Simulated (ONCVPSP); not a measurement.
Pseudopotential generation, with input and output: Cm

System: curium (Cm, Z = 96), core [Xe] 4f14, reference valence 5d10 5f7 6s2 6p6 6d1 7s2, valence charge 28.
Method: ONCV potential, PBEsol, scalar-relativistic, made with ONCVPSP 4.0.1.

### Output (extracts)
```
ONCVPSP  (Optimized Norm-Conservinng Vanderbilt PSeudopotential)
scalar-relativistic version 4.0.1

#   n    l    f        energy (Ha)
    1    0    2.00    -4.7386389E+03
    2    0    2.00    -9.0082468E+02
    2    1    6.00    -7.3578305E+02
    3    0    2.00    -2.3064312E+02
    3    1    6.00    -1.8533992E+02
    3    2   10.00    -1.4882476E+02
    4    0    2.00    -6.0319173E+01
    4    1    6.00    -4.5560951E+01
    4    2   10.00    -3.1678579E+01
    4    3   14.00    -1.7284994E+01
    5    0    2.00    -1.3755407E+01
    5    1    6.00    -9.0914465E+00
    5    2   10.00    -4.4458757E+00
    5    3    7.00    -2.5019094E-01
    6    0    2.00    -2.0620076E+00
    6    1    6.00    -9.5460792E-01
    6    2    1.00    -7.4672933E-02
    7    0    2.00    -1.6750580E-01

Reference configufation results
  iterations    30
  all-electron total energy (Ha)   -3.12182394D+04

Begin loop to  construct optimized pseudo wave functions
and semi-local pseudopoentials for all angular momenta

Calculating optimized projector #   1

 for l=   0

    Fraction of norm inside rc  0.984566
    Optimizing pswf for qcut=   6.41 a_B^-1,  ecut=  20.52 Ha
    Residual kinetic energy error=  6.71D-09 Ha

    Energy error per electron        Cutoff
         Ha          eV             Ha
         0.01000     0.27211        8.19
         0.00100     0.02721       11.31
         0.00010     0.00272       13.80
         0.00001     0.00027       15.76

Calculating optimized projector #   2

 for l=   0

    Fraction of norm inside rc  0.124420
    Optimizing pswf for qcut=   6.41 a_B^-1,  ecut=  20.52 Ha
    Residual kinetic energy error=  1.82D-08 Ha

    Energy error per electron        Cutoff
         Ha          eV             Ha
         0.01000     0.27211        6.56
         0.00100     0.02721       10.71
         0.00010     0.00272       13.67
         0.00001     0.00027       15.93

   Wellstate for l =  1  n =  8
     eigenvalue =   1.7454
     asymptotic potential =   2.2454
     half-point radius =  3.8879

   Wellstate for l =  1  n =  9
     eigenvalue =   4.4454
     asymptotic potential =   4.9454
     half-point radius =  3.4619

Calculating optimized projector #   1

 for l=   1

    Fraction of norm inside rc  0.483903
    Optimizing pswf for qcut=   4.61 a_B^-1,  ecut=  10.63 Ha
    Residual kinetic energy error=  1.13D-02 Ha

    Energy error per electron        Cutoff
         Ha          eV             Ha
         0.01000     0.27211       11.05
         0.00100     0.02721       60.43
         0.00010     0.00272       78.25
         0.00001     0.00027       98.53

Calculating optimized projector #   2

 for l=   1

    Fraction of norm inside rc  0.076025
    Optimizing pswf for qcut=   4.61 a_B^-1,  ecut=  10.63 Ha
    Residual kinetic energy error=  9.99D-03 Ha

    Energy error per electron        Cutoff
         Ha          eV             Ha
         0.01000     0.27211       10.58
         0.00100     0.02721       26.05
         0.00010     0.00272       91.47
         0.00001     0.00027      110.33

Calculating optimized projector #   3

 for l=   1

    Fraction of norm inside rc  0.057291
    Optimizing pswf for qcut=   4.61 a_B^-1,  ecut=  10.63 Ha
    Residual kinetic energy error=  4.92D-02 Ha

    Energy error per electron        Cutoff
         Ha          eV             Ha
         0.01000     0.27211       16.83
         0.00100     0.02721       68.33
         0.00010     0.00272      122.14
         0.00001     0.00027      137.37

Calculating optimized projector #   1

 for l=   2

    Fraction of norm inside rc  0.969658
    Optimizing pswf for qcut=  10.40 a_B^-1,  ecut=  54.12 Ha
    Residual kinetic energy error=  2.09D-05 Ha

    Energy error per electron        Cutoff
         Ha          eV             Ha
         0.01000     0.27211       38.76
         0.00100     0.02721       45.19
         0.00010     0.00272       50.70
         0.00001     0.00027       69.29

Calculating optimized projector #   2

 for l=   2

    Fraction of norm inside rc  0.046473
    Optimizing pswf for qcut=  10.40 a_B^-1,  ecut=  54.12 Ha
    Residual kinetic energy error=  7.11D-06 Ha

    Energy error per electron        Cutoff
         Ha          eV             Ha
         0.01000     0.27211       31.61
         0.00100     0.02721       40.75
         0.00010     0.00272       47.42
         0.00001     0.00027       53.44

Calculating optimized projector #   1

 for l=   3

    Fraction of norm inside rc  0.604604
    Optimizing pswf for qcut=  14.70 a_B^-1,  ecut= 108.10 Ha
    Residual kinetic energy error=  2.24D-08 Ha

    Energy error per electron        Cutoff
         Ha          eV             Ha
         0.01000     0.27211       57.44
         0.00100     0.02721       70.55
         0.00010     0.00272       81.39
         0.00001     0.00027       90.36

Construct Vanderbilt / Kleinmman-Bylander projectors

B matrix Hermiticity error, ll=   0
   1   2    2.1104E-04

  Orthonormal projector coefficients  1.2988E+01  1.3145E+00

B matrix Hermiticity error, ll=   1
   1   2   -3.5019E-04
   1   3    6.8788E-04
   2   3    1.9394E-04

  Orthonormal projector coefficients  8.7566E+01  1.2029E+01  2.1519E+00

B matrix Hermiticity error, ll=   2
   1   2    8.4358E-04

  Orthonormal projector coefficients -1.7727E+00 -7.4315E-01

Model core correction analysis
  based on d2Exc/dn_idn_j

d2excae - all-electron derivatives

   -2.490239D-02   -1.538859D-02   -8.605429D-03   -4.321937D-03
   -8.615272D-04   -6.840776D-04
   -1.538864D-02   -1.544534D-02   -1.515176D-02   -1.143398D-02
   -3.949811D-03   -1.999641D-03
   -8.605351D-03   -1.515158D-02   -2.150663D-02   -1.718448D-02
   -4.415216D-03   -1.361337D-03
   -4.321915D-03   -1.143378D-02   -1.718444D-02   -1.924202D-02
   -8.980477D-03   -3.326067D-03
   -8.615296D-04   -3.949642D-03   -4.415182D-03   -8.980350D-03
   -1.641645D-02   -1.722133D-02
   -6.840806D-04   -1.999370D-03   -1.361264D-03   -3.325633D-03
   -1.721691D-02   -2.357414D-02

d2excps - pseudofunction derivatives with no core correction

   -3.754788D-02   -2.106143D-02   -1.611914D-02   -5.839594D-03
   -1.415620D-03   -1.283014D-03
   -2.106165D-02   -1.828708D-02   -1.734150D-02   -1.285039D-02
   -4.177737D-03   -2.147921D-03
   -1.611934D-02   -1.734144D-02   -1.889007D-02   -1.601782D-02
   -4.385816D-03   -1.290844D-03
   -5.839620D-03   -1.285021D-02   -1.601767D-02   -1.954612D-02
   -8.973366D-03   -3.284255D-03
   -1.415646D-03   -4.177569D-03   -4.385763D-03   -8.973242D-03
   -1.644154D-02   -1.724067D-02
   -1.283035D-03   -2.147651D-03   -1.290749D-03   -3.283820D-03
   -1.723625D-02   -2.356629D-02

rms 2nd derivative error    3.225898E-03

rmatch, rhocmatch    0.6633   50.4316

Teter function model core charge with specified parameters

d2excps - pseudofunction derivatives with core correction

   -3.066642D-02   -1.856621D-02   -1.406702D-02   -5.566022D-03
   -1.082929D-03   -1.093841D-03
   -1.856630D-02   -1.733109D-02   -1.671214D-02   -1.276582D-02
   -4.065878D-03   -2.087369D-03
   -1.406707D-02   -1.671208D-02   -1.826340D-02   -1.596432D-02
   -4.277814D-03   -1.232176D-03
   -5.566034D-03   -1.276564D-02   -1.596417D-02   -1.955119D-02
   -8.960812D-03   -3.278289D-03
   -1.082937D-03   -4.065709D-03   -4.277763D-03   -8.960688D-03
   -1.642441D-02   -1.723086D-02
   -1.093852D-03   -2.087098D-03   -1.232096D-03   -3.277855D-03
   -1.722645D-02   -2.356085D-02

rms 2nd derivative error    1.988107E-03

Pseudoatom total energy -318.160318

Diagnostic tests using Vanderbilt-Kleinman-Bylander pseudopotentials
  1 or more projectors used as specified by nproj input data

   l    rcore       rmatch      e in        delta e   norm test  slope test

   0   2.4586045   2.5332530  -2.0620076   0.0000020   1.0002108   1.0001966
   0   2.4586045   2.5332530  -0.1675058   0.0000008   1.0000211   1.0000159

   1   1.6078000   1.6566163  -0.9546079  -0.0000077   1.0001220   1.0001556
   1   1.6078000   1.6566163   1.7453921   0.0000019   1.0004569   1.0004569
   1   1.6078000   1.6566163   4.4453921   0.0001055   1.0006361   1.0006361

   2   1.4011301   1.4436715  -4.4458757  -0.0001036   1.0005681   1.0005589
   2   1.4011301   1.4436715  -0.0746729   0.0000181   1.0001136   1.0001193

   3   1.2505954   1.2885662  -0.2501909   0.0000264   1.0000116   0.9999752

 Testing for bound ghosts
   n   l    E NL Schr. Eq   E Basis Diag.   E Cutoff

       0                       -4.215038     58.26  WARNING - GHOST(-)
   1   0       -2.062006       -2.062002     58.26
   2   0       -0.167505       -0.157876     58.26

   2   1       -0.954616       -0.953716    152.47

   3   2       -4.445979       -4.445979    177.08
   4   2       -0.074655        0.035470    177.08

   4   3       -0.250165       -0.243287    189.15

 Testing for highly-localized positive-energy ghosts
       l    <radius>/rc     E Basis Diag.   E Cutoff

       1        0.412543        6.417883    152.47  WARNING - GHOST(+)

       1        0.381240       90.742489    152.47  WARNING - GHOST(+)

       1        0.731019      164.841845    152.47  WARNING - GHOST(+)

Test configuration 0

   n   l     f        eae           eps        diff
   1   0  2.0000-4738.63887211
   2   0  2.0000 -900.82468388
   2   1  6.0000 -735.78305226
   3   0  2.0000 -230.64311830
   3   1  6.0000 -185.33992419
   3   2 10.0000 -148.82475548
   4   0  2.0000  -60.31917349
   4   1  6.0000  -45.56095075
   4   2 10.0000  -31.67857939
   4   3 14.0000  -17.28499420
   5   0  2.0000  -13.75540701
   5   1  6.0000   -9.09144653
   5   2 10.0000   -4.44587573   -4.44597932   -1.04D-04
   5   3  7.0000   -0.25019094   -0.25016452    2.64D-05
   6   0  2.0000   -2.06200765   -2.06200564    2.01D-06
   6   1  6.0000   -0.95460792   -0.95461565   -7.73D-06
   6   2  1.0000   -0.07467293   -0.07465479    1.81D-05
   7   0  2.0000   -0.16750580   -0.16750503    7.75D-07

    Total energies and differences
      AE_ref= -3.12182394D+04  AE_tst= -3.12182394D+04  dif=  0.00D+00
      PS_ref= -3.18160318D+02  PS_tst= -3.18160318D+02  dif=  2.67D-12
      PSP excitation error= -2.67D-12

Test configuration 1

   n   l     f        eae           eps        diff
   1   0  2.0000-4738.87672024
   2   0  2.0000 -901.06152345
   2   1  6.0000 -736.01989973
   3   0  2.0000 -230.87962142
   3   1  6.0000 -185.57642766
   3   2 10.0000 -149.06123075
   4   0  2.0000  -60.55577193
   4   1  6.0000  -45.79755183
   4   2 10.0000  -31.91516258
   4   3 14.0000  -17.52154223
   5   0  2.0000  -13.99195052
   5   1  6.0000   -9.32802733
   5   2 10.0000   -4.68248798   -4.68329877   -8.11D-04
   5   3  7.0000   -0.48667516   -0.48691221   -2.37D-04
   6   0  2.0000   -2.29928452   -2.29941191   -1.27D-04
   6   1  6.0000   -1.19158165   -1.19150957    7.21D-05
   6   2  1.0000   -0.28912143   -0.28905788    6.36D-05
   7   0  1.0000   -0.36441904   -0.36443058   -1.15D-05

    Total energies and differences
      AE_ref= -3.12182394D+04  AE_tst= -3.12179756D+04  dif=  2.64D-01
      PS_ref= -3.18160318D+02  PS_tst= -3.17896345D+02  dif=  2.64D-01
      PSP excitation error= -1.60D-04

Test configuration 2

   n   l     f        eae           eps        diff
   1   0  2.0000-4739.15247856
   2   0  2.0000 -901.33580099
   2   1  6.0000 -736.29419007
   3   0  2.0000 -231.15318463
   3   1  6.0000 -185.84998750
   3   2 10.0000 -149.33477541
   4   0  2.0000  -60.82945318
   4   1  6.0000  -46.07123568
   4   2 10.0000  -32.18882011
   4   3 14.0000  -17.79512761
   5   0  2.0000  -14.26549232
   5   1  6.0000   -9.60163690
   5   2 10.0000   -4.95619547   -4.95825195   -2.06D-03
   5   3  7.0000   -0.75972138   -0.76042898   -7.08D-04
   6   0  2.0000   -2.57384479   -2.57415630   -3.12D-04
   6   1  6.0000   -1.46419433   -1.46400915    1.85D-04
   6   2  1.0000   -0.53293382   -0.53280820    1.26D-04

    Total energies and differences
      AE_ref= -3.12182394D+04  AE_tst= -3.12175049D+04  dif=  7.34D-01
      PS_ref= -3.18160318D+02  PS_tst= -3.17425416D+02  dif=  7.35D-01
      PSP excitation error= -4.45D-04

Test configuration 3

psatom: WARNING lschvkbb convergence error n,l,iter=   4   2   3
ea(ii),et,emin,emax -7.465479E-02 -8.212027E-02 -8.212027E-02 -8.212027E-02
run_config: WARNING for fully non-local PS atom, stg. 1
 WARNING no output for configuration 4

Test configuration 4

   n   l     f        eae           eps        diff
   1   0  2.0000-4738.46864412
   2   0  2.0000 -900.64661036
   2   1  6.0000 -735.60546198
   3   0  2.0000 -230.45475819
   3   1  6.0000 -185.15154751
   3   2 10.0000 -148.63689105
   4   0  2.0000  -60.13219367
   4   1  6.0000  -45.37431745
   4   2 10.0000  -31.49196765
   4   3 14.0000  -17.09728291
   5   0  2.0000  -13.57087214
   5   1  6.0000   -8.91024183
   5   2 10.0000   -4.27202445   -4.27200062    2.38D-05
   5   3  8.0000   -0.11358258   -0.11393897   -3.56D-04
   6   0  2.0000   -1.93702795   -1.93152783    5.50D-03
   6   1  6.0000   -0.85819066   -0.85913064   -9.40D-04
   7   0  2.0000   -0.14469179   -0.14453081    1.61D-04

    Total energies and differences
      AE_ref= -3.12182394D+04  AE_tst= -3.12183656D+04  dif= -1.26D-01
      PS_ref= -3.18160318D+02  PS_tst= -3.18284999D+02  dif= -1.25D-01
      PSP excitation error= -1.60D-03
```

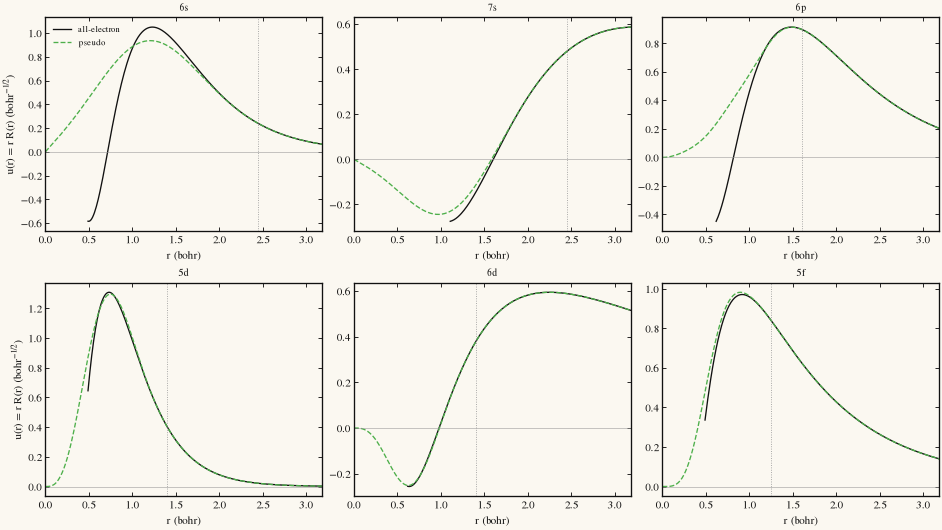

*All-electron valence functions (solid) with their pseudo partners (dashed). Dotted lines mark the matching radii. The innermost oscillations of some all-electron curves aren't drawn.*

Pseudo-waves: 6s has no node; 7s has a node at about 1.6 bohr; 6p has no node; 5d has no node; 6d has a node at about 1.0 bohr; 5f has no node. A node in 7s and 6d is expected, since a lower shell of the same l is also in the valence and the two must stay orthogonal.

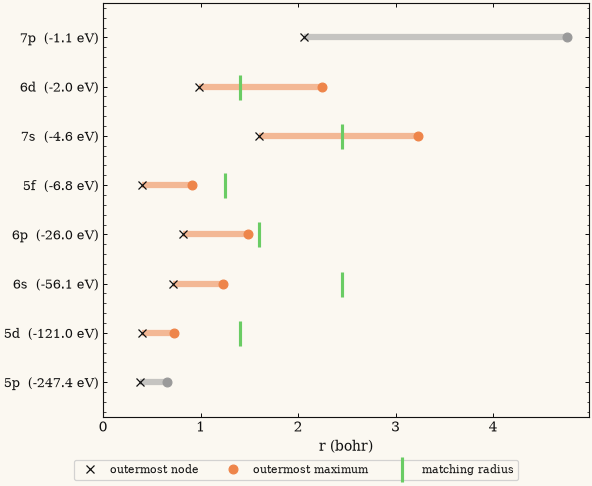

*Outer shells of the all-electron reference atom: each bar runs from the outermost node (or the nucleus) to the outermost maximum of u(r); the tick is the radius chosen for the pseudo-wave. Shells without a tick have no pseudo-wave of their own. Levels, nodes and maxima are from ld1.x, scalar-relativistic.*

- Radii against the shells: 5d: 1.40 bohr, outside the maximum; 6s: 2.45 bohr, outside the maximum; 6p: 1.60 bohr, outside the maximum; 5f: 1.25 bohr, outside the maximum; 7s: 2.45 bohr, between node and maximum; 6d: 1.40 bohr, between node and maximum.

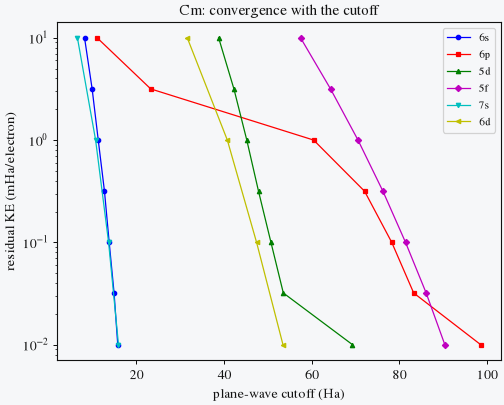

*Residual kinetic energy of the pseudo-waves (the first of each channel, and further valence shells) beyond the plane-wave cutoff, as the generator prints it.*

- Hardest wave at 1 mHa per electron: 5f, with rc = 1.25 bohr and qcut = 14.7 1/bohr. The optimisation minimises, but can't always remove, the kinetic energy above qcut²/2 = 108.0 Ha, and a larger rc would as a rule soften the wave at some cost in transferability.
- Cutoffs for 1 mHa per electron: 5f: 71 Ha; 6p: 60 Ha; 5d: 45 Ha; 6d: 41 Ha; 6s: 11 Ha; 7s: 11 Ha.
- Cutoffs for the occupied states: 71 Ha for 1 mHa and 81 Ha for 0.1 mHa per electron. The first is set by 5f. The potential isn't sound: its ghost test gives GHOST(-) flagged for s at -114.7 eV; GHOST(+) flagged for p at 174.6 eV (flags above 300 eV left out).

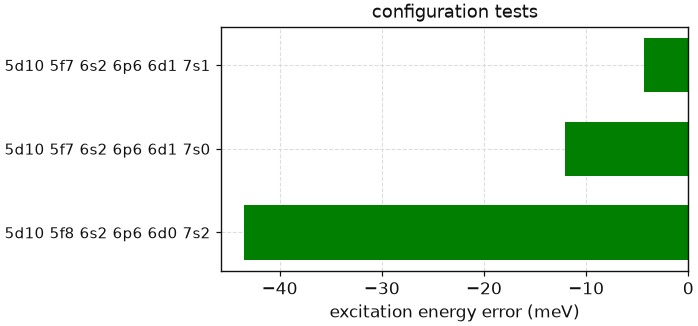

*Errors, all-electron minus pseudo, of the energies of valence configurations relative to the unpolarised reference 5d10 5f7 6s2 6p6 6d1 7s2. Not all tests gave a result: 1 of 4 tests not solved.*

- Worst configuration: 5d10 5f8 6s2 6p6 6d0 7s2 (neutral): the error is -44 meV on an all-electron energy of -3.44 eV relative to the reference, or 1.3 %.
- Configurations within 10 meV and within 50 meV: 1 and 3 of 3.

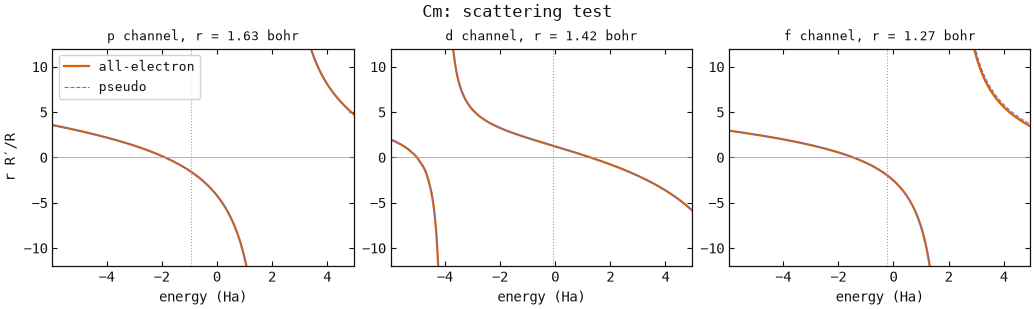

*Logarithmic derivatives r R′/R at the test radius against energy, all-electron atom (solid) and pseudo-atom (dashed). Here R(r) is the radial function. The dotted line marks the reference energy of the channel. Not drawn: s: not judged, the stored energies step over a narrow level.*

- Zeros of the logarithmic derivative: p: all-electron -1.9 Ha, pseudo -1.9 Ha; d: all-electron -5.0 and 1.3 Ha, pseudo -5.0 and 1.3 Ha; f: all-electron -1.5 Ha, pseudo -1.5 Ha.
- Poles, where the radial function vanishes at the test radius: p: all-electron at 2.1 Ha, pseudo at 2.1 Ha; d: all-electron at -4.0 Ha, pseudo at -4.0 Ha; f: all-electron at 2.0 Ha, pseudo at 2.0 Ha.

### The input
```
# ATOM AND REFERENCE CONFIGURATION
# atsym  z   nc   nv     iexc    psfile
  Cm 96.00   12    6  -116133      upf
#
#   n    l    f
    1    0    2.00
    2    0    2.00
    2    1    6.00
    3    0    2.00
    3    1    6.00
    3    2   10.00
    4    0    2.00
    4    1    6.00
    4    2   10.00
    4    3   14.00
    5    0    2.00
    5    1    6.00
    5    2   10.00
    5    3    7.00
    6    0    2.00
    6    1    6.00
    6    2    1.00
    7    0    2.00
#
# PSEUDOPOTENTIAL AND OPTIMIZATION
# lmax
    3
#
#   l,   rc,      ep,       ncon, nbas, qcut
    0    2.45    0.00    4    9    6.40
    1    1.60    0.00    4    8    4.60
    2    1.40    0.00    4    8   10.40
    3    1.25    0.00    3    8   14.70
#
# LOCAL POTENTIAL
# lloc, lpopt,  rc(5),   dvloc0
    4    3    1.10    0.00
#
# VANDERBILT-KLEINMAN-BYLANDER PROJECTORs
# l, nproj, debl
    0    2    3.50
    1    3    2.70
    2    2    0.50
    3    1    3.40
#
# MODEL CORE CHARGE
# icmod, fcfact, rcfact
    3    3.25    1.25
#
# LOG DERIVATIVE ANALYSIS
# epsh1, epsh2, depsh
   -6.00    5.00    0.04
#
# OUTPUT GRID
# rlmax, drl
    6.00    0.01
#
# TEST CONFIGURATIONS
# ncnf
    4
# nvcnf
#   n    l    f
    6
    5    2   10.00
    5    3    7.00
    6    0    2.00
    6    1    6.00
    6    2    1.00
    7    0    1.00
#
    6
    5    2   10.00
    5    3    7.00
    6    0    2.00
    6    1    6.00
    6    2    1.00
    7    0    0.00
#
    6
    5    2   10.00
    5    3    7.00
    6    0    2.00
    6    1    6.00
    6    2    0.00
    7    0    0.00
#
    6
    5    2   10.00
    5    3    8.00
    6    0    2.00
    6    1    6.00
    6    2    0.00
    7    0    2.00
#
```

Command:
```bash
oncvpsp.x < Cm.dat > Cm.out
```

### Summary

- outcome: generated, with a ghost state
- cutoffs needed: 71 Ha and 81 Ha (the cutoffs at which the residual kinetic energy of the hardest occupied pseudo-wave falls to 1 and 0.1 mHa per electron)
- ghost test: GHOST(-) flagged for s at -114.7 eV; GHOST(+) flagged for p at 174.6 eV (flags above 300 eV left out)
- configuration tests: 1 of 4 tests not solved
- rms error of d²Exc/dni dnj: 3.23 mHa without and 1.99 mHa with the model core
- largest excitation error among the tests solved: -44 meV (all-electron minus pseudo) for 5d10 5f8 6s2 6p6 6d0 7s2
- range over which the phases arctan(r R′/R) at the test radius agree within 0.05 rad (a looser test near the poles than one of phase shifts): p: over the whole range computed; d: over the whole range computed; f: over the whole range computed; s: not judged, the stored energies step over a narrow level
- hardware: 1 CPU thread, shared host
- wall time: 8.3 s

### Notes

The potential has a bound ghost state, so it can't be used as it stands. Warnings of the program, in the generation or the tests: psatom: WARNING lschvkbb convergence error n,l,iter= 4 2 3.
